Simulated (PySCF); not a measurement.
**Run report: BSi2NH10, geometry relaxation**

System: BSi2NH10.
Method: PBE0-D3(BJ)/def2-SVP geometry optimisation, gas phase (PySCF 2.14.0).

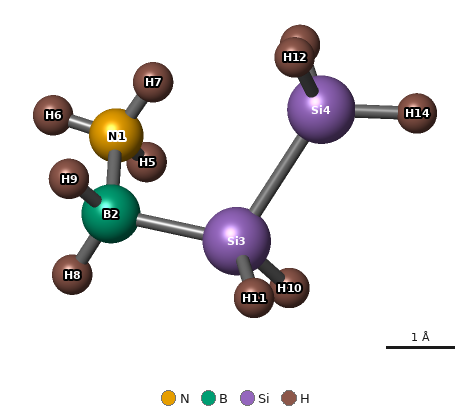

*The input geometry (ball-and-stick view, seen at a tilt; atoms are numbered from 1 in the order of the input).*

Bond lengths as drawn: B–H 1.18 to 1.20 Å, B–N 1.63 Å, B–Si 1.97 Å, H–N 1.01 to 1.04 Å, H–Si 1.42 to 1.53 Å and Si–Si 2.35 Å.

Results in brief

```tsv
quantity	value
outcome	converged
total energy	−664.016256 hartree
dipole moment	5.45 D
point group	C1
hardware	1 CPU thread, shared host
wall time	58 s
peak memory	0.48 GiB
```

The input
```
{"job": {"xc": "PBE0", "basis": "def2-SVP", "d3": "d3bj", "grid": 1, "shake": 0.01, "kind": "geom"}, "charge": 0, "multiplicity": 1}
N     -1.709850     0.212420     0.425710
B     -1.076760    -0.994130    -0.476760
Si     0.683910    -0.341370    -1.085680
Si     1.922700     0.618790     0.669330
H     -1.891670     1.033810    -0.189930
H     -2.615920    -0.062820     0.819000
H     -1.073150     0.494560     1.162460
H     -1.845970    -1.188440    -1.349960
H     -1.009510    -1.912200     0.294750
H      0.640750     0.748260    -2.083250
H      1.609470    -1.296760    -1.725480
H      2.351640    -0.322490     1.707960
H      0.975090     1.537320     1.441550
H      3.032100     1.457960     0.382540
```

The first line tells a small driver script what to run in PySCF; the rest is the geometry in Å.

Launch command:
```bash
OMP_NUM_THREADS=1 python <driver script> task.json out
```

Log
```
step   0  E = -664.00868531  max force = 0.031619
step   1  E = -664.01574049  max force = 0.005182
step   2  E = -664.01604641  max force = 0.001709
step   3  E = -664.01612805  max force = 0.001048
step   4  E = -664.01615892  max force = 0.000616
step   5  E = -664.01619505  max force = 0.000757
step   6  E = -664.01622730  max force = 0.000779
step   7  E = -664.01624910  max force = 0.000491
step   8  E = -664.01625604  max force = 0.000256
optimisation converged
```

Trajectory as extended XYZ (Å, eV, eV/Å), 9 frames, from step=0 to step=8
```
14
Properties=species:S:1:pos:R:3:forces:R:3 step=0 energy=-18068.59666
N    -1.7099    0.2124    0.4257   -0.7397   0.4787  -1.1701
B    -1.0768   -0.9941   -0.4768   -0.1491   0.3550   1.0374
Si    0.6839   -0.3414   -1.0857    0.7801   0.0168  -0.0339
Si    1.9227    0.6188    0.6693   -1.6259  -0.2322   0.3963
H    -1.8917    1.0338   -0.1899    0.2117  -0.5282   0.6670
H    -2.6159   -0.0628    0.8190    0.2605   0.0456   0.0855
H    -1.0732    0.4946    1.1625    0.1087   0.2108   0.3515
H    -1.8460   -1.1884   -1.3500   -0.5724  -0.1811  -0.7758
H    -1.0095   -1.9122    0.2948    0.1849  -0.4788   0.1718
H     0.6408    0.7483   -2.0833   -0.1366   0.5336  -0.3164
H     1.6095   -1.2968   -1.7255    0.2022  -0.4595  -0.1255
H     2.3516   -0.3225    1.7080    0.1919  -0.5386   0.3546
H     0.9751    1.5373    1.4416    0.0332  -0.1047  -0.1238
H     3.0321    1.4580    0.3825    1.2505   0.8825  -0.5187
14
Properties=species:S:1:pos:R:3:forces:R:3 step=1 energy=-18068.78864
N    -1.7516    0.1858    0.4202    0.2131   0.2665   0.0915
B    -1.0421   -0.9669   -0.4690   -0.0449  -0.0460  -0.2355
Si    0.7497   -0.2867   -1.1360   -0.0227   0.0872  -0.0271
Si    1.8809    0.6467    0.7052    0.1862   0.1115  -0.0431
H    -2.0996    0.9754   -0.1327    0.1146  -0.1321   0.0058
H    -2.5467   -0.2184    0.9042   -0.2510  -0.0438   0.1613
H    -1.1151    0.5712    1.1308   -0.1286  -0.0594  -0.1333
H    -1.8222   -1.2215   -1.3797    0.0616  -0.0200   0.0673
H    -0.8779   -1.9165    0.2824    0.0251   0.0029   0.0107
H     0.6831    0.8543   -2.1286    0.0047  -0.0557   0.0562
H     1.6476   -1.3181   -1.7530   -0.0238  -0.0028   0.0357
H     2.3271   -0.3733    1.7097    0.0110  -0.0104  -0.0370
H     0.9134    1.5274    1.4682   -0.0290  -0.0058  -0.0233
H     3.0537    1.5317    0.3713   -0.1164  -0.0919   0.0709
14
Properties=species:S:1:pos:R:3:forces:R:3 step=2 energy=-18068.79696
N    -1.7582    0.1868    0.4187   -0.0374  -0.0289   0.0879
B    -1.0419   -0.9712   -0.4681   -0.0157  -0.0222  -0.0716
Si    0.7476   -0.2804   -1.1323   -0.0099   0.0444   0.0203
Si    1.8899    0.6487    0.7042    0.0416   0.0313  -0.0115
H    -2.0901    0.9656   -0.1522    0.0265   0.0017  -0.0439
H    -2.5674   -0.2012    0.9072   -0.0014   0.0424  -0.0098
H    -1.1275    0.5794    1.1243   -0.0034  -0.0139  -0.0088
H    -1.8154   -1.2364   -1.3769    0.0121  -0.0102   0.0221
H    -0.8705   -1.9171    0.2870    0.0224   0.0088   0.0063
H     0.6770    0.8571   -2.1217    0.0010  -0.0032   0.0010
H     1.6450   -1.3117   -1.7463   -0.0111  -0.0202   0.0077
H     2.3425   -0.3818    1.6938    0.0066  -0.0116  -0.0150
H     0.9149    1.5174    1.4718   -0.0117  -0.0049  -0.0060
H     3.0544    1.5361    0.3837   -0.0196  -0.0135   0.0212
14
Properties=species:S:1:pos:R:3:forces:R:3 step=3 energy=-18068.79918
N    -1.7628    0.1877    0.4138   -0.0539  -0.0423   0.0030
B    -1.0409   -0.9766   -0.4644   -0.0029  -0.0033   0.0174
Si    0.7445   -0.2744   -1.1279    0.0109   0.0120   0.0095
Si    1.8948    0.6504    0.7056   -0.0247  -0.0132   0.0067
H    -2.0793    0.9589   -0.1758    0.0081   0.0168  -0.0109
H    -2.5815   -0.1823    0.9012    0.0202   0.0207  -0.0304
H    -1.1345    0.5852    1.1172    0.0226   0.0019   0.0222
H    -1.8105   -1.2527   -1.3710   -0.0086  -0.0093  -0.0050
H    -0.8612   -1.9164    0.2963    0.0161   0.0113   0.0063
H     0.6683    0.8612   -2.1176    0.0004   0.0074  -0.0118
H     1.6403   -1.3076   -1.7412   -0.0069  -0.0129  -0.0036
H     2.3558   -0.3916    1.6791    0.0018  -0.0049  -0.0034
H     0.9140    1.5049    1.4821    0.0008  -0.0038   0.0043
H     3.0532    1.5444    0.3958    0.0162   0.0195  -0.0043
14
Properties=species:S:1:pos:R:3:forces:R:3 step=4 energy=-18068.80002
N    -1.7661    0.1896    0.4080   -0.0190  -0.0179  -0.0246
B    -1.0389   -0.9797   -0.4600   -0.0039   0.0076   0.0317
Si    0.7436   -0.2713   -1.1253    0.0138  -0.0006  -0.0068
Si    1.8962    0.6506    0.7079   -0.0256  -0.0181   0.0087
H    -2.0712    0.9576   -0.1922    0.0021   0.0165   0.0051
H    -2.5918   -0.1700    0.8905    0.0100   0.0020  -0.0213
H    -1.1404    0.5891    1.1131    0.0095  -0.0025   0.0174
H    -1.8060   -1.2653   -1.3657   -0.0080  -0.0102  -0.0065
H    -0.8532   -1.9130    0.3070    0.0092   0.0100   0.0079
H     0.6628    0.8628   -2.1172    0.0015   0.0029  -0.0059
H     1.6374   -1.3064   -1.7391   -0.0047  -0.0041  -0.0043
H     2.3651   -0.3989    1.6695    0.0007  -0.0001   0.0004
H     0.9127    1.4934    1.4935    0.0037  -0.0026   0.0056
H     3.0500    1.5525    0.4031    0.0107   0.0170  -0.0073
14
Properties=species:S:1:pos:R:3:forces:R:3 step=5 energy=-18068.80101
N    -1.7707    0.1940    0.3977    0.0238   0.0147  -0.0389
B    -1.0353   -0.9826   -0.4529   -0.0056   0.0173   0.0212
Si    0.7440   -0.2690   -1.1226    0.0064  -0.0128  -0.0184
Si    1.8968    0.6496    0.7116   -0.0091  -0.0127   0.0062
H    -2.0594    0.9602   -0.2133   -0.0021   0.0093   0.0169
H    -2.6066   -0.1549    0.8691   -0.0067  -0.0144  -0.0053
H    -1.1516    0.5935    1.1091   -0.0083  -0.0087   0.0072
H    -1.7982   -1.2836   -1.3575   -0.0026  -0.0111   0.0001
H    -0.8427   -1.9043    0.3261    0.0003   0.0057   0.0088
H     0.6576    0.8625   -2.1178    0.0030  -0.0016   0.0031
H     1.6352   -1.3063   -1.7371   -0.0006   0.0044  -0.0025
H     2.3788   -0.4080    1.6578    0.0011   0.0044   0.0030
H     0.9100    1.4748    1.5114    0.0027  -0.0007   0.0035
H     3.0423    1.5653    0.4117   -0.0024   0.0060  -0.0049
14
Properties=species:S:1:pos:R:3:forces:R:3 step=6 energy=-18068.80188
N    -1.7748    0.1997    0.3860    0.0400   0.0295  -0.0295
B    -1.0314   -0.9838   -0.4461   -0.0033   0.0193  -0.0006
Si    0.7461   -0.2695   -1.1206   -0.0046  -0.0185  -0.0160
Si    1.8966    0.6475    0.7156    0.0072  -0.0038   0.0020
H    -2.0476    0.9671   -0.2310   -0.0031   0.0017   0.0163
H    -2.6209   -0.1428    0.8431   -0.0146  -0.0172   0.0045
H    -1.1649    0.5960    1.1074   -0.0160  -0.0100  -0.0015
H    -1.7899   -1.3010   -1.3495    0.0013  -0.0102   0.0073
H    -0.8351   -1.8930    0.3465   -0.0054   0.0005   0.0070
H     0.6559    0.8595   -2.1186    0.0038  -0.0022   0.0081
H     1.6355   -1.3083   -1.7352    0.0029   0.0076  -0.0001
H     2.3931   -0.4143    1.6493    0.0022   0.0062   0.0036
H     0.9060    1.4558    1.5277   -0.0004   0.0007   0.0000
H     3.0317    1.5783    0.4186   -0.0101  -0.0035  -0.0010
14
Properties=species:S:1:pos:R:3:forces:R:3 step=7 energy=-18068.80248
N    -1.7773    0.2052    0.3760    0.0253   0.0219  -0.0079
B    -1.0290   -0.9837   -0.4419    0.0020   0.0122  -0.0156
Si    0.7491   -0.2730   -1.1189   -0.0106  -0.0156  -0.0043
Si    1.8962    0.6453    0.7188    0.0119   0.0018  -0.0011
H    -2.0382    0.9759   -0.2420   -0.0011  -0.0025   0.0067
H    -2.6313   -0.1354    0.8200   -0.0111  -0.0085   0.0053
H    -1.1764    0.5962    1.1077   -0.0110  -0.0054  -0.0048
H    -1.7839   -1.3134   -1.3440    0.0017  -0.0065   0.0091
H    -0.8334   -1.8831    0.3622   -0.0060  -0.0027   0.0029
H     0.6583    0.8549   -2.1180    0.0034  -0.0002   0.0070
H     1.6384   -1.3121   -1.7329    0.0039   0.0053   0.0012
H     2.4051   -0.4155    1.6468    0.0027   0.0050   0.0028
H     0.9013    1.4415    1.5374   -0.0026   0.0013  -0.0024
H     3.0213    1.5884    0.4221   -0.0084  -0.0061   0.0011
14
Properties=species:S:1:pos:R:3:forces:R:3 step=8 energy=-18068.80267
N    -1.7777    0.2081    0.3714    0.0037   0.0061   0.0050
B    -1.0288   -0.9835   -0.4416    0.0042   0.0036  -0.0132
Si    0.7512   -0.2773   -1.1174   -0.0077  -0.0083   0.0039
Si    1.8960    0.6442    0.7204    0.0061   0.0013  -0.0010
H    -2.0338    0.9813   -0.2452    0.0009  -0.0020  -0.0017
H    -2.6351   -0.1326    0.8093   -0.0033   0.0003   0.0014
H    -1.1810    0.5951    1.1083   -0.0024  -0.0002  -0.0031
H    -1.7826   -1.3173   -1.3430    0.0000  -0.0025   0.0049
H    -0.8368   -1.8797    0.3671   -0.0032  -0.0025   0.0000
H     0.6623    0.8512   -2.1158    0.0023   0.0013   0.0028
H     1.6417   -1.3156   -1.7306    0.0025   0.0015   0.0011
H     2.4106   -0.4124    1.6501    0.0018   0.0031   0.0017
H     0.8981    1.4373    1.5383   -0.0022   0.0011  -0.0021
H     3.0161    1.5922    0.4219   -0.0028  -0.0029   0.0003
```

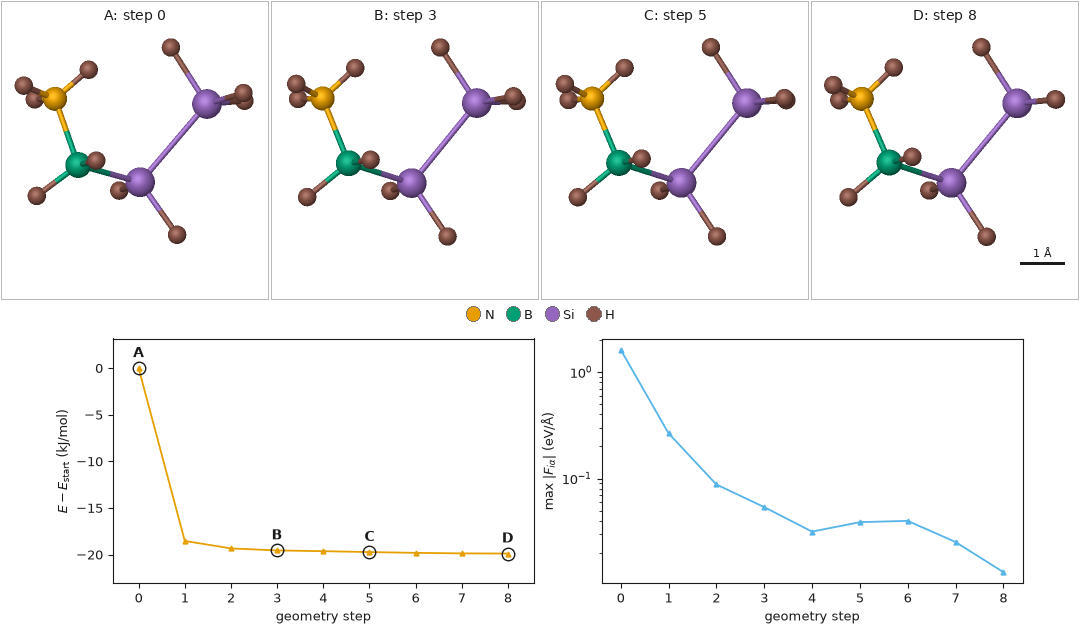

*Frames of the relaxation (ball-and-stick view, seen at a tilt) above the curves, on which the letters mark them (steps are counted from 0).*

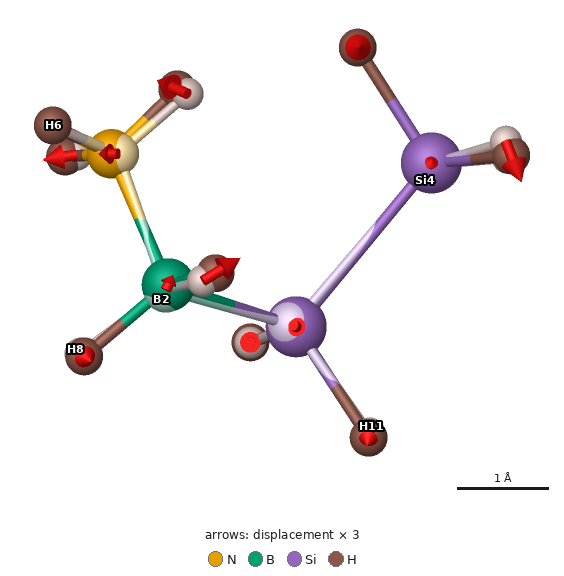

*Start (faint) and end (solid) with the displacements as red arrows, magnified 3 times (ball-and-stick view, seen at a tilt). The two geometries are laid on each other by the best rigid fit.*

The largest moves after the best rigid fit, 0.17 Å, are those of H7, H9 and H12. Largest moves by element: H 0.17 Å, N 0.08 Å, Si 0.07 Å, B 0.06 Å. Among the contacts that change: Si4–H14 1.420 → 1.498 Å, B2–Si3 1.974 → 2.031 Å, B2–H8 1.180 → 1.221 Å, Si4–H12 1.466 → 1.498 Å. Among the angles that change: H10–Si3–H11 101.7° → 106.4°, B2–Si3–Si4 112.0° → 107.6°, B2–Si3–H11 118.6° → 114.6°. The energy falls by 19.9 kJ/mol in 8 geometry steps. Largest force component: 1.6 eV/Å at the start, 0.013 eV/Å at the end. (Atoms are counted from 1 in the order of the input.)

Hardware: one thread of Arm Neoverse N1. The machine was shared with other jobs.
